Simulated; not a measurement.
```xyz
7
charge 0, multiplicity 1
B    -2.2053   -0.5448   -1.7513
Si   -1.0733    0.5619   -0.7112
C     0.2730    0.1902    0.2379
Si    1.6251    0.1470    1.2470
H    -3.1599   -0.4919   -2.4598
H     1.5303   -0.0989    2.7026
H     3.0100    0.2364    0.7349
```

Describe the molecule in this file.

The molecule is CH3BSi2. The point group is Cs. Coordination, clear cases only: 1 B bent; 1 Si bent; 1 Si trigonal planar.

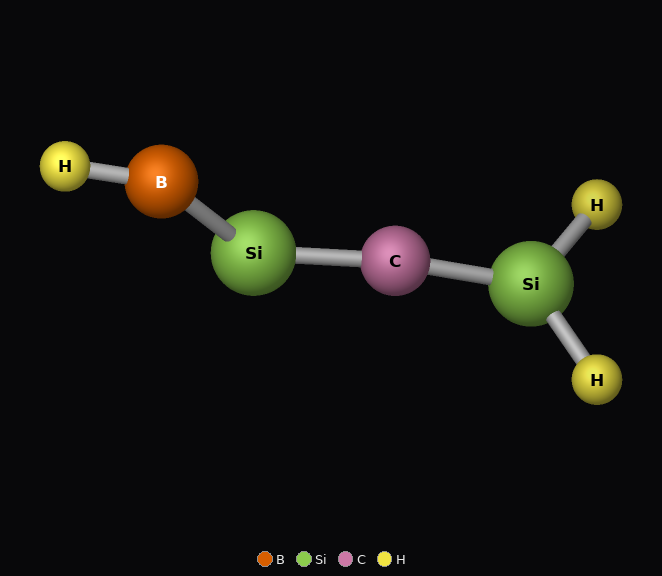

Simulated data, not a measurement (program: the program).

Timing: the r2SCAN-D4/def2-TZVPP run behind this (7 atoms in its input) needed 8.5 s (wall time) on 2 threads of Arm Neoverse N1. The host was shared with other jobs. The program was a development build.
